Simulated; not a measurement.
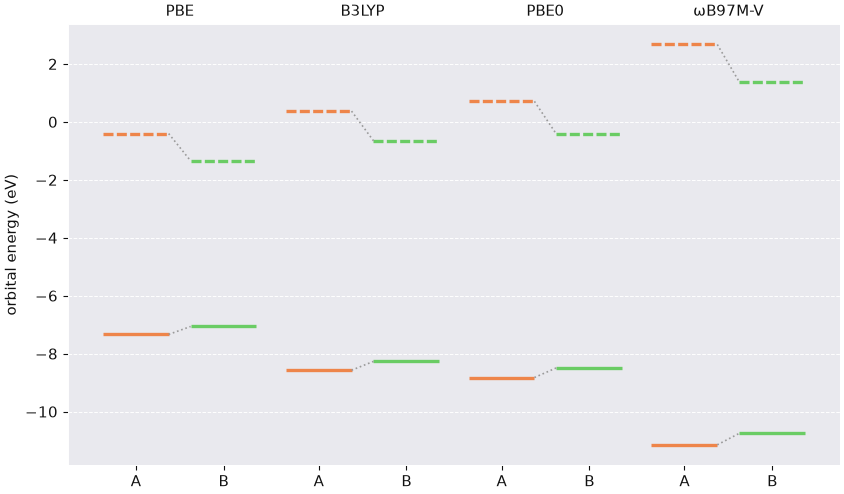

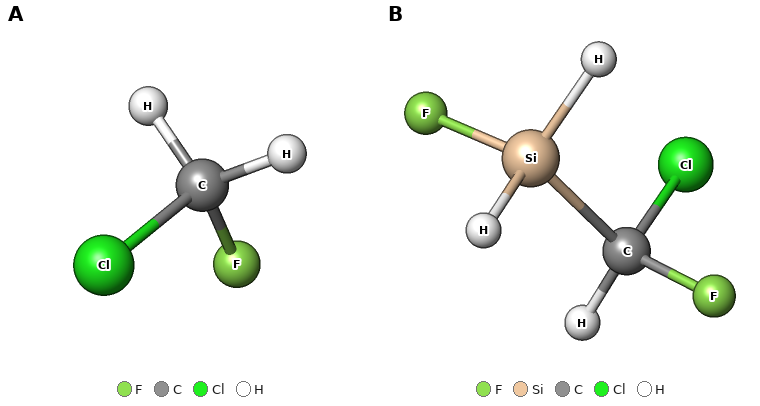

One change: A, CH₂ClF (SMILES FCCl), becomes B, CH₃ClF₂Si (SMILES F[SiH2][C@H](F)Cl). H on C is replaced by SiH₂F (bound through Si). HOMO (solid) and LUMO (dashed) computed in def2-TZVPP at PBE0-D4/def2-TZVP geometries, both minima by their frequencies, gas phase. Empty levels above zero depend strongly on the basis.

> What does the change do to HOMO and LUMO?

PBE: the HOMO rises by 0.27 eV, the LUMO falls by 0.94 eV, and the separation goes from 6.93 to 5.72 eV. B3LYP: the HOMO rises by 0.30 eV, the LUMO falls by 1.02 eV, and the separation goes from 8.94 to 7.61 eV. PBE0: the HOMO rises by 0.33 eV, the LUMO falls by 1.13 eV, and the separation goes from 9.53 to 8.07 eV. ωB97M-V: the HOMO rises by 0.40 eV, the LUMO falls by 1.29 eV, and the separation goes from 13.82 to 12.13 eV.

> Do the functionals agree on the effect?

They agree on the direction for both levels; the HOMO shift lies between 0.27 and 0.40 eV and the LUMO shift between −1.29 and −0.94 eV, while the separations themselves differ by up to 6.9 eV between functionals.

Note: one conformer of each flexible molecule.
